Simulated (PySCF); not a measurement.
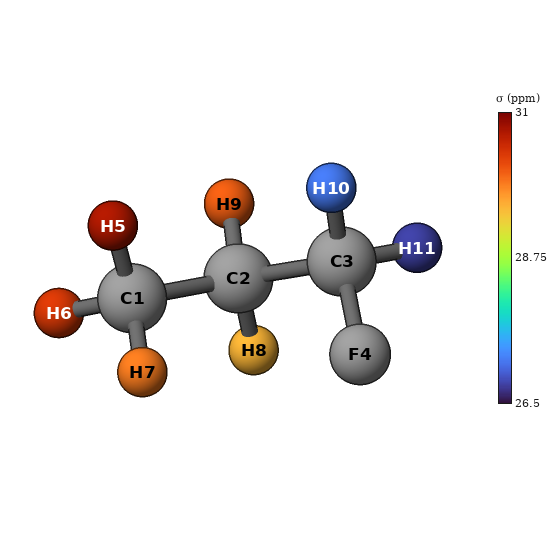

Atoms are coloured by their isotropic NMR shieldings (H only, the others grey). Computed geometry: PBE0-D3(BJ)/def2-SVP optimisation. No frequency run is at hand to confirm it as a minimum. Method: GIAO B3LYP/pcSseg-2 NMR shielding, non-relativistic, gas phase (PySCF 2.14.0).

**Which H atom is the most shielded (lowest chemical shift)?**

H5 (30.67 ppm).

**Which H atom is the least shielded (highest chemical shift)?**

H11 (26.82 ppm).

**How wide is the range of H shifts?**

3.85 ppm.

Give the isotropic NMR shieldings of the H atoms atom by atom.

```
atom  σ (ppm)
  H5    30.67
  H6    30.34
  H7    29.89
  H8    29.53
  H9    30.05
 H10    27.18
 H11    26.82
```

The B3LYP/pcSseg-2 NMR shielding run behind this (11 atoms in its input) took 37 s (wall time) on one thread (processor not recorded).
